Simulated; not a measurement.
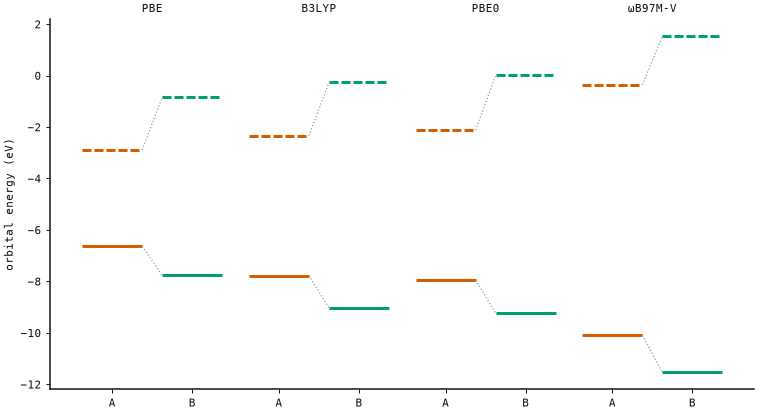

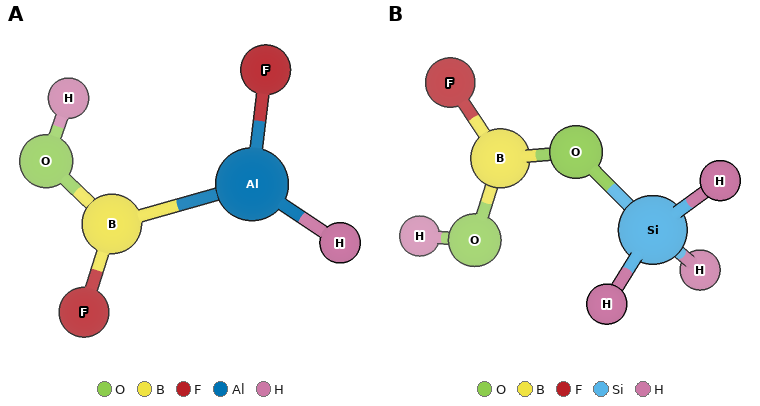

One change: A, AlBH₂OF₂ (SMILES O[B](F)[AlH][F]), becomes B, BSiH₄O₂F (SMILES OB(F)O[SiH3]). AlHF (bound through Al) on B is replaced by SiH₃O (bound through O). HOMO (solid) and LUMO (dashed) computed in def2-TZVPP at PBE0-D4/def2-TZVP geometries, both minima by their frequencies, gas phase. Empty levels above zero depend strongly on the basis.

> What does the change do to HOMO and LUMO?

PBE: the HOMO falls by 1.13 eV, the LUMO rises by 2.05 eV, and the separation goes from 3.75 to 6.93 eV. B3LYP: the HOMO falls by 1.25 eV, the LUMO rises by 2.07 eV, and the separation goes from 5.44 to 8.77 eV. PBE0: the HOMO falls by 1.28 eV, the LUMO rises by 2.14 eV, and the separation goes from 5.83 to 9.25 eV. ωB97M-V: the HOMO falls by 1.44 eV, the LUMO rises by 1.89 eV, and the separation goes from 9.74 to 13.07 eV.

> Do the functionals agree on the effect?

They agree on the direction for both levels; the HOMO shift lies between −1.44 and −1.13 eV and the LUMO shift between 1.89 and 2.14 eV, while the separations themselves differ by up to 6.1 eV between functionals.

Note: one conformer of each flexible molecule.
